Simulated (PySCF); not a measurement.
# C₃N₃Ta: ligand-field states

What do calculations give for the ligand-field states of C₃N₃Ta?

Computed with PySCF 2.14.0 and routines of our own; the level stands in each step. Atoms count from 0.

## Step 1: The starting structure

7 atoms, charge 0, states of the metal's open shell are computed; geometry from: model geometry, bond lengths from ionic radii.

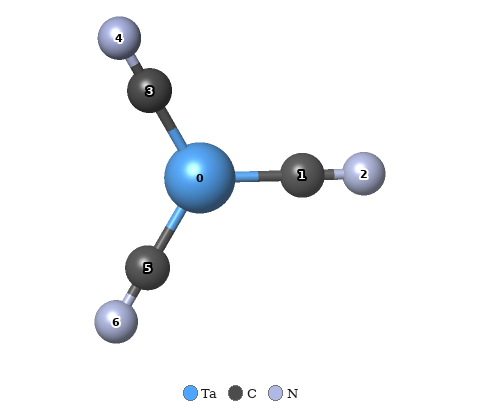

The starting geometry (tantalum blue, carbon dark grey, nitrogen light blue); sticks join atoms by distance alone.

## Step 2: Ligand-field states: state-averaged CASSCF

The job: settings as JSON, then the geometry in Å.

```
{"job": {"kind": "lf", "basis": {"metal": "x2c-TZVPall", "ligand": "x2c-SVPall"}, "nevpt": true}, "charge": 0, "metal": "Ta", "open_shell": "d2"}
Ta     0.000000     0.000000     0.000000
C      1.940000     0.000000     0.000000
N      3.105000     0.000000     0.000000
C     -0.970000     1.680089     0.000000
N     -1.552500     2.689009     0.000000
C     -0.970000    -1.680089     0.000000
N     -1.552500    -2.689009     0.000000
```

Method: state-averaged CASSCF of the metal d shell, SC-NEVPT2 on the averaged canonical orbitals, state-interaction spin-orbit coupling.

Launch:

```
$ OMP_NUM_THREADS=1 python lf_run.py task.json out
```

The driver reads the jobs from task.json and runs them one after another.

What it wrote:

```text
basis functions 165, electrons 112, active (2e, 5o)
stage 1: DIIS on the effective Fock matrix, level shift 0.30
cycle   1  E = -15878.2567002214  dE = -1.588e+04  max|g| = 3.894e-01
cycle   2  E = -15877.1848125979  dE =  1.072e+00  max|g| = 2.355e-01
cycle   3  E = -15878.4408780533  dE = -1.256e+00  max|g| = 2.322e-01
cycle   4  E = -15878.5225588727  dE = -8.168e-02  max|g| = 1.061e-01
cycle   5  E = -15878.5475234126  dE = -2.496e-02  max|g| = 5.345e-02
cycle   6  E = -15878.5554475012  dE = -7.924e-03  max|g| = 2.060e-02
cycle   7  E = -15878.5575916850  dE = -2.144e-03  max|g| = 1.198e-02
cycle   8  E = -15878.5582597479  dE = -6.681e-04  max|g| = 6.858e-03
cycle   9  E = -15878.5584556111  dE = -1.959e-04  max|g| = 3.277e-03
cycle  10  E = -15878.5584950902  dE = -3.948e-05  max|g| = 1.647e-03
cycle  11  E = -15878.5585025445  dE = -7.454e-06  max|g| = 1.051e-03
cycle  12  E = -15878.5585046446  dE = -2.100e-06  max|g| = 6.500e-04
cycle  13  E = -15878.5585053367  dE = -6.921e-07  max|g| = 4.203e-04
cycle  14  E = -15878.5585055912  dE = -2.545e-07  max|g| = 2.631e-04
cycle  15  E = -15878.5585056774  dE = -8.620e-08  max|g| = 1.614e-04
cycle  16  E = -15878.5585057054  dE = -2.803e-08  max|g| = 9.854e-05
cycle  17  E = -15878.5585057141  dE = -8.704e-09  max|g| = 5.933e-05
cycle  18  E = -15878.5585057169  dE = -2.836e-09  max|g| = 3.319e-05
cycle  19  E = -15878.5585057177  dE = -8.040e-10  max|g| = 1.843e-05
cycle  20  E = -15878.5585057180  dE = -2.365e-10  max|g| = 1.195e-05
cycle  21  E = -15878.5585057181  dE = -8.185e-11  max|g| = 7.723e-06
converged average energy = -15878.5585057181

 mult deg   label        CASSCF/cm-1   NEVPT2/cm-1
   3   2   3E''                0.0           0.0
   3   1   3A2'             1854.8        3147.8
   1   1   1A1'             6842.0        4799.7
   1   2   1E''             8571.1        6863.9
   1   2   1E'              8232.6        8104.4
   3   2   3E'             11274.4       10703.0
   1   2   1E'             15595.5       13867.7
   1   1   1A1'            19517.5       15827.1
   3   1   3A2''           16062.0       16297.7
   3   1   3A1''           17192.5       16732.4
   3   2   3E''            18207.6       17542.3
   1   2   1E''            22009.5       20289.4
   1   1   1A1''           22026.3       20626.7
   1   1   1A2''           24069.1       22143.5
   3   1   3A2'            32847.6       30686.8
   1   2   1E'             40022.8       34775.3
   1   1   1A1'            48296.6       40444.1

spin-orbit levels / cm-1
      0.00  x1  3E'' 0.83 3A2' 0.12
   1416.18  x1  3E'' 1.00
   1555.58  x2  3E'' 0.87 3A2' 0.11
   2387.86  x2  3E'' 0.93 1E' 0.06
   5251.82  x1  3A2' 0.64 1A1' 0.30 3E'' 0.06
   5281.70  x2  3A2' 0.78 1E'' 0.12 3E'' 0.10
   7921.28  x1  1A1' 0.68 3A2' 0.22 3E'' 0.09
   9363.17  x2  1E'' 0.83 3A2' 0.09 3E' 0.06
  10305.08  x2  1E' 0.89 3E'' 0.05
  12468.78  x1  3E' 0.93 3A2'' 0.05
  12512.10  x1  3E' 0.94 3A1'' 0.04
  12539.41  x2  3E' 0.91
  12771.52  x2  3E' 0.89 1E'' 0.05
  15616.52  x2  1E' 0.88 3E'' 0.08
  17887.39  x1  1A1' 0.78 3E'' 0.20
  18573.42  x2  3A2'' 0.63 3A1'' 0.24 3E' 0.06
  18709.35  x1  3A2'' 0.93 3E' 0.06
  19133.29  x1  3A1'' 0.94 3E' 0.05
  19504.98  x2  3A1'' 0.69 3A2'' 0.30
  19629.59  x2  3E'' 0.85 1E' 0.10
  19818.06  x2  3E'' 0.93 3E' 0.04
  20488.16  x1  3E'' 1.00
  20974.26  x1  3E'' 0.78 1A1' 0.20
  22752.74  x2  1E'' 0.94 3E'' 0.03
  23067.26  x1  1A1'' 0.97
  24551.52  x1  1A2'' 0.98
  33002.55  x1  3A2' 0.99
  33032.57  x2  3A2' 0.99
  37063.93  x2  1E' 0.99
  42752.65  x1  1A1' 0.99
```

Run time: 22 s. Hardware: 1 thread of Arm Neoverse V1, shared host; peak memory 0.44 GiB.

Warnings kept with the result: an active orbital is not mainly the metal shell.

An active orbital is only 46 % metal, under the run's own bar for a metal shell, so levels, ζ, ground spin and magnetism of this run may not be those of the metal's shell and are not read here.

## Step 3: Ligand-field states: state-averaged CASSCF (pyramidal angle at 95°)

The job: settings as JSON, then the geometry in Å.

```
{"job": {"kind": "lf", "basis": {"metal": "x2c-TZVPall", "ligand": "x2c-SVPall"}, "nevpt": true, "reuse": true}, "charge": 0, "metal": "Ta", "open_shell": "d2"}
Ta     0.000000     0.000000     0.000000
C      1.932618     0.000000    -0.169082
N      3.093185     0.000000    -0.270619
C     -0.966309     1.673696    -0.169082
N     -1.546592     2.678776    -0.270619
C     -0.966309    -1.673696    -0.169082
N     -1.546592    -2.678776    -0.270619
```

Level: state-averaged CASSCF of the metal d shell, SC-NEVPT2 on the averaged canonical orbitals, state-interaction spin-orbit coupling.

What it wrote:

```text
basis functions 165, electrons 112, active (2e, 5o)
start from the orbitals of the previous structure
stage 1: DIIS on the effective Fock matrix, level shift 0.30
cycle   1  E = -15873.8530929573  dE = -1.587e+04  max|g| = 3.345e+01
cycle   2  E = -15878.0159026449  dE = -4.163e+00  max|g| = 6.321e-01
cycle   3  E = -15878.4658135172  dE = -4.499e-01  max|g| = 2.597e-01
cycle   4  E = -15878.5291690535  dE = -6.336e-02  max|g| = 1.097e-01
cycle   5  E = -15878.5515070546  dE = -2.234e-02  max|g| = 5.754e-02
cycle   6  E = -15878.5559817671  dE = -4.475e-03  max|g| = 3.462e-02
cycle   7  E = -15878.5573300083  dE = -1.348e-03  max|g| = 2.432e-02
cycle   8  E = -15878.5579456475  dE = -6.156e-04  max|g| = 1.873e-02
cycle   9  E = -15878.5582686779  dE = -3.230e-04  max|g| = 1.242e-02
cycle  10  E = -15878.5584142857  dE = -1.456e-04  max|g| = 8.241e-03
cycle  11  E = -15878.5584962353  dE = -8.195e-05  max|g| = 5.015e-03
cycle  12  E = -15878.5585260416  dE = -2.981e-05  max|g| = 3.123e-03
cycle  13  E = -15878.5585365727  dE = -1.053e-05  max|g| = 1.997e-03
cycle  14  E = -15878.5585405243  dE = -3.952e-06  max|g| = 1.168e-03
cycle  15  E = -15878.5585418541  dE = -1.330e-06  max|g| = 7.103e-04
cycle  16  E = -15878.5585422430  dE = -3.888e-07  max|g| = 4.237e-04
cycle  17  E = -15878.5585424023  dE = -1.593e-07  max|g| = 2.312e-04
cycle  18  E = -15878.5585424567  dE = -5.436e-08  max|g| = 1.277e-04
cycle  19  E = -15878.5585424747  dE = -1.806e-08  max|g| = 7.781e-05
cycle  20  E = -15878.5585424819  dE = -7.125e-09  max|g| = 4.910e-05
cycle  21  E = -15878.5585424844  dE = -2.556e-09  max|g| = 3.071e-05
cycle  22  E = -15878.5585424853  dE = -9.022e-10  max|g| = 1.981e-05
cycle  23  E = -15878.5585424857  dE = -3.638e-10  max|g| = 1.261e-05
cycle  24  E = -15878.5585424858  dE = -1.492e-10  max|g| = 8.022e-06
converged average energy = -15878.5585424858

 mult deg   label        CASSCF/cm-1   NEVPT2/cm-1
   3   2   3E                  0.0           0.0
   3   1   3A2              1839.5        3092.1
   1   1   1A1              6976.8        4938.0
   1   2   1E               7160.2        6473.0
   1   2   1E               9619.1        8422.2
   3   2   3E              11486.5       10948.4
   1   2   1E              15749.3       14041.3
   1   1   1A1             19293.4       15701.6
   3   1   3A1             16121.9       16353.0
   3   1   3A2             17447.7       16958.7
   3   2   3E              18319.7       17631.6
   1   2   1E              22310.8       20565.8
   1   1   1A2             22171.0       20744.3
   1   1   1A1             24413.0       22321.0
   3   1   3A2             32869.5       30734.3
   1   2   1E              40052.0       34831.7
   1   1   1A1             48355.1       40544.8

spin-orbit levels / cm-1
      0.00  x1  3E 0.83 3A2 0.13
   1401.07  x1  3E 1.00
   1477.05  x2  3E 0.87 3A2 0.12
   2192.68  x2  3E 0.92 1E 0.04
   5201.98  x2  3A2 0.79 3E 0.11 1E 0.07
   5214.87  x1  3A2 0.67 1A1 0.27 3E 0.06
   7863.77  x1  1A1 0.71 3A2 0.19 3E 0.09
   8803.97  x2  1E 0.85 3A2 0.06 3E 0.05
  10601.37  x2  1E 0.86 3E 0.07
  12585.55  x1  3E 0.93 3A1 0.05
  12636.16  x1  3E 0.94 3A2 0.04
  12729.02  x2  3E 0.90
  13040.58  x2  3E 0.86 1E 0.06
  15661.07  x2  1E 0.86 3E 0.08
  17702.71  x1  1A1 0.80 3E 0.17
  18665.56  x2  3A1 0.73 3A2 0.14 3E 0.05
  18695.17  x1  3A1 0.93 3E 0.06
  19296.91  x1  3A2 0.93 3E 0.05
  19541.72  x2  3A2 0.73 3A1 0.20 3E 0.06
  19660.83  x2  3E 0.80 1E 0.10 3A2 0.07
  19888.54  x2  3E 0.93 3E 0.03
  20496.09  x1  3E 1.00
  20890.94  x1  3E 0.81 1A1 0.17
  22920.91  x2  1E 0.95
  23109.69  x1  1A2 0.97
  24697.62  x1  1A1 0.97
  32994.91  x1  3A2 0.99
  33019.50  x2  3A2 0.99
  37058.12  x2  1E 0.99
  42793.06  x1  1A1 0.99
```

Run time: 17 s. Hardware: 1 thread of Arm Neoverse V1, shared host; peak memory 0.44 GiB.

Warnings kept with the result: an active orbital is not mainly the metal shell.

An active orbital is only 46 % metal, under the run's own bar for a metal shell, so levels, ζ, ground spin and magnetism of this run may not be those of the metal's shell and are not read here.

## Step 4: Ligand-field states: state-averaged CASSCF (pyramidal angle at 100°)

The job: settings as JSON, then the geometry in Å.

```
{"job": {"kind": "lf", "basis": {"metal": "x2c-TZVPall", "ligand": "x2c-SVPall"}, "nevpt": true, "reuse": true}, "charge": 0, "metal": "Ta", "open_shell": "d2"}
Ta     0.000000     0.000000     0.000000
C      1.910527     0.000000    -0.336877
N      3.057828     0.000000    -0.539178
C     -0.955264     1.654565    -0.336877
N     -1.528914     2.648157    -0.539178
C     -0.955264    -1.654565    -0.336877
N     -1.528914    -2.648157    -0.539178
```

Method: state-averaged CASSCF of the metal d shell, SC-NEVPT2 on the averaged canonical orbitals, state-interaction spin-orbit coupling.

What it wrote:

```text
basis functions 165, electrons 112, active (2e, 5o)
start from the orbitals of the previous structure
stage 1: DIIS on the effective Fock matrix, level shift 0.30
cycle   1  E = -15873.8278041213  dE = -1.587e+04  max|g| = 3.250e+01
cycle   2  E = -15878.0152474110  dE = -4.187e+00  max|g| = 6.433e-01
cycle   3  E = -15878.4658944283  dE = -4.506e-01  max|g| = 2.459e-01
cycle   4  E = -15878.5295098885  dE = -6.362e-02  max|g| = 1.101e-01
cycle   5  E = -15878.5515751174  dE = -2.207e-02  max|g| = 5.485e-02
cycle   6  E = -15878.5558970965  dE = -4.322e-03  max|g| = 3.360e-02
cycle   7  E = -15878.5572316581  dE = -1.335e-03  max|g| = 2.381e-02
cycle   8  E = -15878.5578392918  dE = -6.076e-04  max|g| = 1.837e-02
cycle   9  E = -15878.5581575234  dE = -3.182e-04  max|g| = 1.224e-02
cycle  10  E = -15878.5583007019  dE = -1.432e-04  max|g| = 8.105e-03
cycle  11  E = -15878.5583796440  dE = -7.894e-05  max|g| = 5.051e-03
cycle  12  E = -15878.5584096437  dE = -3.000e-05  max|g| = 3.095e-03
cycle  13  E = -15878.5584203217  dE = -1.068e-05  max|g| = 2.025e-03
cycle  14  E = -15878.5584244031  dE = -4.081e-06  max|g| = 1.185e-03
cycle  15  E = -15878.5584257726  dE = -1.370e-06  max|g| = 7.253e-04
cycle  16  E = -15878.5584261757  dE = -4.030e-07  max|g| = 4.309e-04
cycle  17  E = -15878.5584263398  dE = -1.642e-07  max|g| = 2.399e-04
cycle  18  E = -15878.5584263984  dE = -5.857e-08  max|g| = 1.457e-04
cycle  19  E = -15878.5584264197  dE = -2.130e-08  max|g| = 9.409e-05
cycle  20  E = -15878.5584264281  dE = -8.407e-09  max|g| = 6.064e-05
cycle  21  E = -15878.5584264313  dE = -3.150e-09  max|g| = 3.835e-05
cycle  22  E = -15878.5584264324  dE = -1.151e-09  max|g| = 2.512e-05
cycle  23  E = -15878.5584264329  dE = -4.966e-10  max|g| = 1.614e-05
cycle  24  E = -15878.5584264331  dE = -1.855e-10  max|g| = 1.042e-05
cycle  25  E = -15878.5584264332  dE = -7.458e-11  max|g| = 6.874e-06
converged average energy = -15878.5584264332

 mult deg   label        CASSCF/cm-1   NEVPT2/cm-1
   3   2   3E                  0.0           0.0
   3   1   3A2              1796.4        2928.9
   1   1   1A1              7345.8        5316.1
   1   2   1E               6154.7        5480.5
   1   2   1E              10403.2        9051.7
   3   2   3E              12075.6       11622.7
   1   2   1E              16373.5       14689.3
   1   1   1A1             18818.2       15341.2
   3   1   3A1             16275.4       16483.0
   3   1   3A2             18121.4       17540.5
   3   2   3E              18622.9       17860.4
   1   1   1A2             22558.2       21044.8
   1   2   1E              23053.8       21229.4
   1   1   1A1             25159.2       22729.7
   3   1   3A2             32941.3       30845.6
   1   2   1E              40149.9       34984.1
   1   1   1A1             48538.0       40841.1

spin-orbit levels / cm-1
      0.00  x1  3E 0.82 3A2 0.14
   1264.00  x2  3E 0.86 3A2 0.13
   1368.93  x1  3E 1.00
   1806.56  x2  3E 0.92 1E 0.04
   4786.51  x2  3A2 0.74 3E 0.12 1E 0.11
   5079.55  x1  3A2 0.73 1A1 0.18 3E 0.08
   7703.66  x2  1E 0.81 3A2 0.11 3E 0.05
   7753.40  x1  1A1 0.78 3A2 0.12 3E 0.07
  10987.19  x2  1E 0.89 3E 0.05
  12922.55  x1  3E 0.93 3A1 0.05
  12991.42  x1  3E 0.92 3A2 0.05
  13200.30  x2  3E 0.88 3E 0.04
  13628.87  x2  3E 0.90 1E 0.03
  16026.92  x2  1E 0.80 3E 0.08 3A1 0.06
  17189.16  x1  1A1 0.85 3E 0.11
  18647.26  x1  3A1 0.93 3E 0.06
  18792.44  x2  3A1 0.87 3E 0.04 1E 0.04
  19675.45  x2  3E 0.57 3A2 0.33 3E 0.04
  19694.22  x1  3A2 0.91 3E 0.05
  19846.26  x2  3E 0.48 3A2 0.39 1E 0.11
  20064.97  x2  3E 0.74 3A2 0.20
  20508.53  x1  3E 1.00
  20760.12  x1  3E 0.86 1A1 0.11
  23214.90  x1  1A2 0.97
  23344.03  x2  1E 0.97
  24959.97  x1  1A1 0.95
  32959.17  x1  3A2 0.98
  32975.45  x2  3A2 0.98
  37050.42  x2  1E 0.99
  42941.76  x1  1A1 0.99
```

It took 17 s on 1 thread of Arm Neoverse V1, shared host; peak memory 0.45 GiB.

Warnings kept with the result: an active orbital is not mainly the metal shell.

An active orbital is only 46 % metal, under the run's own bar for a metal shell, so levels, ζ, ground spin and magnetism of this run may not be those of the metal's shell and are not read here.

(Part 1 of 2 ends here.)
